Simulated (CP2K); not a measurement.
# Near-edge X-ray absorption of hexafluoroethane by TDDFT, part 2 of 2

Where do the core excitations of hexafluoroethane lie (C K edge), and which settings decide that?

CP2K 2026.2; core excitations of hexafluoroethane by linear-response TDDFT with core-valence separation.

So far. Step 5 (Another functional, C K edge): Against PBEh(45%) in aug-cc-pVDZ, the leading line moves by +3.75 eV, to 293.93 eV; the strength of C2's goes from 0.0775 to 0.0928. Step 6 (GW2X on another functional, C K edge): Against PBEh(45%) in aug-cc-pVDZ, the leading line moves by +5.47 eV, to 295.65 eV.

### 7. Another basis, C K edge

Level of this step: core excitations by linear-response TDDFT with core-valence separation, all-electron GAPW, PBEh(45%) (CP2K).

Changed: basis from aug-cc-pVDZ to pc-1.

The input, run.inp:

```
&GLOBAL
  PROJECT mol
  RUN_TYPE ENERGY
  PRINT_LEVEL LOW
  PREFERRED_DIAG_LIBRARY SCALAPACK
&END GLOBAL
&FORCE_EVAL
  &DFT
    BASIS_SET_FILE_NAME EMSL_BASIS_SETS
    POTENTIAL_FILE_NAME POTENTIAL
    AUTO_BASIS RI_XAS MEDIUM
    CHARGE 0
    &MGRID
      CUTOFF 300
      REL_CUTOFF 50
      NGRIDS 5
    &END MGRID
    &QS
      METHOD GAPW
    &END QS
    &POISSON
      PERIODIC NONE
      PSOLVER WAVELET
    &END POISSON
    &SCF
      SCF_GUESS ATOMIC
      EPS_SCF 1.0E-07
      MAX_SCF 60
    &END SCF
    &XC
      &XC_FUNCTIONAL
        &HYB_GGA_XC_PBEH
          _BETA 0.45
        &END HYB_GGA_XC_PBEH
      &END XC_FUNCTIONAL
      &HF
        FRACTION 0.45
        &MEMORY
          MAX_MEMORY 3600
        &END MEMORY
      &END HF
    &END XC
    &XAS_TDP
      &DONOR_STATES
        DEFINE_EXCITED BY_INDEX
        ATOM_LIST 2
        STATE_TYPES 1s
        N_SEARCH 8
        LOCALIZE
      &END DONOR_STATES
      TAMM_DANCOFF T
      N_EXCITED 30
      GRID C 150 200
      &KERNEL
        RI_REGION 3
        &XC_FUNCTIONAL
          &HYB_GGA_XC_PBEH
            _BETA 0.45
          &END HYB_GGA_XC_PBEH
        &END XC_FUNCTIONAL
        &EXACT_EXCHANGE
          FRACTION 0.45
        &END EXACT_EXCHANGE
      &END KERNEL
    &END XAS_TDP
    &LOCALIZE
    &END LOCALIZE
  &END DFT
  &SUBSYS
    &CELL
      ABC 11 11 11
      PERIODIC NONE
    &END CELL
    &TOPOLOGY
      &CENTER_COORDINATES
      &END CENTER_COORDINATES
    &END TOPOLOGY
    &COORD
      F     1.421506   -0.303078   -1.030326
      C     0.768938   -0.074903    0.132141
      F     1.237692    1.058602    0.706621
      F     1.023297   -1.111907    0.963413
      C    -0.768545    0.073508   -0.136399
      F    -1.008264    1.106711   -0.982175
      F    -1.259443   -1.067004   -0.674879
      F    -1.415182    0.318072    1.021605
    &END COORD
    &KIND F
      BASIS_SET pc-1
      POTENTIAL ALL
    &END KIND
    &KIND C
      BASIS_SET pc-1
      POTENTIAL ALL
    &END KIND
  &END SUBSYS
&END FORCE_EVAL
```

Run with:

```sh
$ OMP_NUM_THREADS=2 cp2k.psmp -i run.inp -o run.out
```

Numbers of over 12 decimals in the logs are rounded to 6 here.

The log of the run:

```text
 [... SCF ...]
 Total energy:                                              -674.477873
 [...]
  # Start of calculations for donor state of type 1s for atom   2 of kind C
    The following localized MO(s) have been associated with the donor state(s)
    based on the overlap with the components of a minimal STO basis:
                                             Spin   MO index     overlap(sum)
                                                1          7          0.99934
    The next best overlap for spin 1 is 0.00000 for MO with index    1
    Mulliken population analysis retricted to the associated MO(s) yields:
                                                  Spin  MO index     charge
                                                     1         7      1.000
    Calculations done:
    First singlet XAS excitation energy (eV):                289.977661
  !===========================================================================!
  !     End of TDDFPT driven X-rays absorption spectroscopy calculations      !
  !===========================================================================!
 ENERGY| Total FORCE_EVAL ( QS ) energy [hartree]           -674.477873
```

Elapsed: 17 s, on 2 threads of Arm Neoverse V2, shared host; peak memory 1.1 GiB.

Against PBEh(45%) in aug-cc-pVDZ, the leading line moves by -0.20 eV, to 289.98 eV; the strength of C2's goes from 0.0775 to 0.0866.

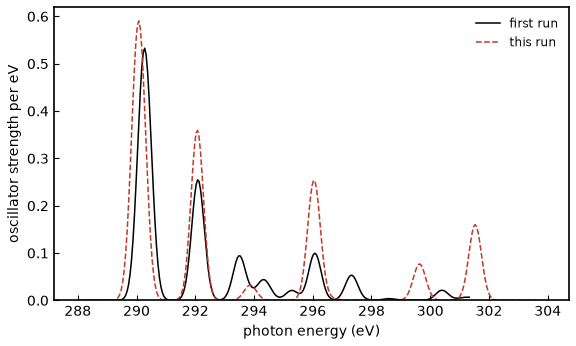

This run beside the first.

### 8. Full TDDFT, C K edge

Changed: the Tamm–Dancoff approximation dropped. The orbitals of the earlier run with this functional and basis are copied in, so most of the SCF is skipped.

The input, run.inp:

```
&GLOBAL
  PROJECT mol
  RUN_TYPE ENERGY
  PRINT_LEVEL LOW
  PREFERRED_DIAG_LIBRARY SCALAPACK
&END GLOBAL
&FORCE_EVAL
  &DFT
    BASIS_SET_FILE_NAME EMSL_BASIS_SETS
    POTENTIAL_FILE_NAME POTENTIAL
    AUTO_BASIS RI_XAS MEDIUM
    CHARGE 0
    &MGRID
      CUTOFF 300
      REL_CUTOFF 50
      NGRIDS 5
    &END MGRID
    &QS
      METHOD GAPW
    &END QS
    &POISSON
      PERIODIC NONE
      PSOLVER WAVELET
    &END POISSON
    &SCF
      SCF_GUESS RESTART
      EPS_SCF 1.0E-07
      MAX_SCF 60
    &END SCF
    &XC
      &XC_FUNCTIONAL
        &HYB_GGA_XC_PBEH
          _BETA 0.45
        &END HYB_GGA_XC_PBEH
      &END XC_FUNCTIONAL
      &HF
        FRACTION 0.45
        &MEMORY
          MAX_MEMORY 3600
        &END MEMORY
      &END HF
    &END XC
    &XAS_TDP
      &DONOR_STATES
        DEFINE_EXCITED BY_INDEX
        ATOM_LIST 2
        STATE_TYPES 1s
        N_SEARCH 8
        LOCALIZE
      &END DONOR_STATES
      TAMM_DANCOFF F
      N_EXCITED 30
      GRID C 150 200
      &KERNEL
        RI_REGION 3
        &XC_FUNCTIONAL
          &HYB_GGA_XC_PBEH
            _BETA 0.45
          &END HYB_GGA_XC_PBEH
        &END XC_FUNCTIONAL
        &EXACT_EXCHANGE
          FRACTION 0.45
        &END EXACT_EXCHANGE
      &END KERNEL
    &END XAS_TDP
    &LOCALIZE
    &END LOCALIZE
  &END DFT
  &SUBSYS
    &CELL
      ABC 11 11 11
      PERIODIC NONE
    &END CELL
    &TOPOLOGY
      &CENTER_COORDINATES
      &END CENTER_COORDINATES
    &END TOPOLOGY
    &COORD
      F     1.421506   -0.303078   -1.030326
      C     0.768938   -0.074903    0.132141
      F     1.237692    1.058602    0.706621
      F     1.023297   -1.111907    0.963413
      C    -0.768545    0.073508   -0.136399
      F    -1.008264    1.106711   -0.982175
      F    -1.259443   -1.067004   -0.674879
      F    -1.415182    0.318072    1.021605
    &END COORD
    &KIND F
      BASIS_SET aug-cc-pVDZ
      POTENTIAL ALL
    &END KIND
    &KIND C
      BASIS_SET aug-cc-pVDZ
      POTENTIAL ALL
    &END KIND
  &END SUBSYS
&END FORCE_EVAL
```

The log of the run:

```text
 [... SCF ...]
 Total energy:                                              -674.725124
 [...]
  # Start of calculations for donor state of type 1s for atom   2 of kind C
    The following localized MO(s) have been associated with the donor state(s)
    based on the overlap with the components of a minimal STO basis:
                                             Spin   MO index     overlap(sum)
                                                1          7          0.99806
    The next best overlap for spin 1 is 0.00000 for MO with index    1
    Mulliken population analysis retricted to the associated MO(s) yields:
                                                  Spin  MO index     charge
                                                     1         7      0.999
    Calculations done:
    First singlet XAS excitation energy (eV):                290.180274
  !===========================================================================!
  !     End of TDDFPT driven X-rays absorption spectroscopy calculations      !
  !===========================================================================!
 ENERGY| Total FORCE_EVAL ( QS ) energy [hartree]           -674.725124
```

Elapsed: 17 s, on 2 threads; peak memory 1.6 GiB.

Against PBEh(45%) in aug-cc-pVDZ, the leading lines stay where they were.

### 9. Another input, C K edge

In this try the input is made faulty on purpose, to show what that does.

The input, run.inp:

```
&GLOBAL
  PROJECT mol
  RUN_TYPE ENERGY
  PRINT_LEVEL LOW
  PREFERRED_DIAG_LIBRARY SCALAPACK
&END GLOBAL
&FORCE_EVAL
  &DFT
    BASIS_SET_FILE_NAME EMSL_BASIS_SETS
    POTENTIAL_FILE_NAME POTENTIAL
    AUTO_BASIS RI_XAS MEDIUM
    CHARGE 0
    &MGRID
      CUTOFF 300
      REL_CUTOFF 50
      NGRIDS 5
    &END MGRID
    &QS
      METHOD GAPW
    &END QS
    &POISSON
      PERIODIC NONE
      PSOLVER WAVELET
    &END POISSON
    &SCF
      SCF_GUESS RESTART
      EPS_SCF 1.0E-07
      MAX_SCF 60
    &END SCF
    &XC
      &XC_FUNCTIONAL
        &HYB_GGA_XC_PBEH
          _BETA 0.45
        &END HYB_GGA_XC_PBEH
      &END XC_FUNCTIONAL
      &HF
        FRACTION 0.45
        &MEMORY
          MAX_MEMORY 3600
        &END MEMORY
      &END HF
    &END XC
    &XAS_TDP
      &DONOR_STATES
        DEFINE_EXCITED BY_INDEX
        ATOM_LIST 2
        STATE_TYPES 1s
        N_SEARCH 8
        LOCALIZE
      &END DONOR_STATES
      TAMM_DANCOFF T
      N_EXCITED 30
      GRID C 10 15
      &KERNEL
        RI_REGION 3
        &XC_FUNCTIONAL
          &HYB_GGA_XC_PBEH
            _BETA 0.45
          &END HYB_GGA_XC_PBEH
        &END XC_FUNCTIONAL
        &EXACT_EXCHANGE
          FRACTION 0.45
        &END EXACT_EXCHANGE
      &END KERNEL
    &END XAS_TDP
    &LOCALIZE
    &END LOCALIZE
  &END DFT
  &SUBSYS
    &CELL
      ABC 11 11 11
      PERIODIC NONE
    &END CELL
    &TOPOLOGY
      &CENTER_COORDINATES
      &END CENTER_COORDINATES
    &END TOPOLOGY
    &COORD
      F     1.421506   -0.303078   -1.030326
      C     0.768938   -0.074903    0.132141
      F     1.237692    1.058602    0.706621
      F     1.023297   -1.111907    0.963413
      C    -0.768545    0.073508   -0.136399
      F    -1.008264    1.106711   -0.982175
      F    -1.259443   -1.067004   -0.674879
      F    -1.415182    0.318072    1.021605
    &END COORD
    &KIND F
      BASIS_SET aug-cc-pVDZ
      POTENTIAL ALL
    &END KIND
    &KIND C
      BASIS_SET aug-cc-pVDZ
      POTENTIAL ALL
    &END KIND
  &END SUBSYS
&END FORCE_EVAL
```

The log of the run:

```text
 [... SCF ...]
 Total energy:                                              -674.725124
 [...]
  # Start of calculations for donor state of type 1s for atom   2 of kind C
    The following localized MO(s) have been associated with the donor state(s)
    based on the overlap with the components of a minimal STO basis:
                                             Spin   MO index     overlap(sum)
                                                1          7          0.99806
    The next best overlap for spin 1 is 0.00000 for MO with index    1
    Mulliken population analysis retricted to the associated MO(s) yields:
                                                  Spin  MO index     charge
                                                     1         7      0.999
    Calculations done:
    First singlet XAS excitation energy (eV):                290.197289
  !===========================================================================!
  !     End of TDDFPT driven X-rays absorption spectroscopy calculations      !
  !===========================================================================!
 ENERGY| Total FORCE_EVAL ( QS ) energy [hartree]           -674.725124
```

Wall time 13 s (2 threads); peak memory 1.5 GiB.

The input has a fault: the atomic grid of the kernel is far too coarse. Against PBEh(45%) in aug-cc-pVDZ, the leading line moves by +0.02 eV, to 290.20 eV.

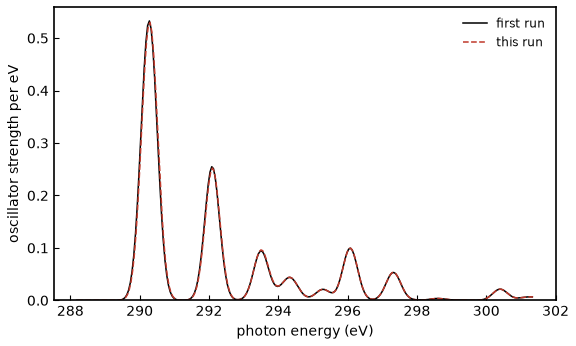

This run beside the first.

### 10. The C K edge level by level

```csv
level,exact exchange (%),C2 (eV)
PBEh(45%),45,290.18
PBEh(60%),60,293.93
PBEh(45%) + GW2X,45,297.24
PBEh(60%) + GW2X,60,295.65
```

Leading lines.

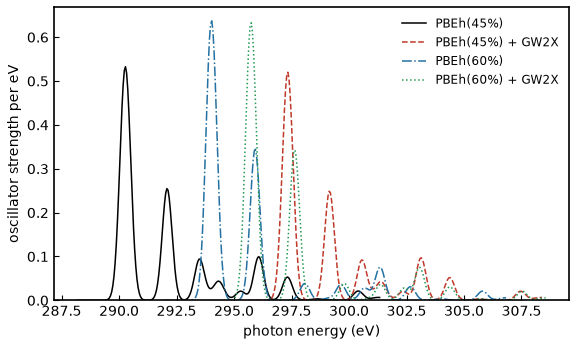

The spectrum at each level.

### 11. Results

* C 1s ionisation energy, PBEh(45%) + GW2X: C2 301.58 eV
* C K edge, leading lines, PBEh(45%) + GW2X: C2 297.24 eV

In words: With GW2X the ionisation energy of C2 follows the functional less (301.58 and 302.01 eV) than the term value does (4.34 and 6.36 eV). At the C K edge the leading line of C2 moves from 290.2 eV (PBEh(45%)) to 293.9 eV (PBEh(60%)); with GW2X it lies at 297.2 eV (PBEh(45%)) and 295.6 eV (PBEh(60%)). Lines are vertical, at one geometry, with no vibrational structure. GW2X ionisation energies and lines can be off by 1 to 2 eV either way, and a good line position may hide errors that cancel. These values hold no scalar relativity, about 0.1 eV for C 1s. Rydberg lines, and the discretised continuum above threshold, depend on the basis and the box.

[Banner, clock and machine lines of the logs are left out without a mark of their own.]

[Logs are printed without paths, hosts, clocks, repeated set-up lines and the standing remarks that a program may print on its own settings, such as how far it seeks lower states.]

[Hosts, paths, dates, database ids (printed as entryN), source tags and the programs' standing remarks are cut or masked in the printed files.]
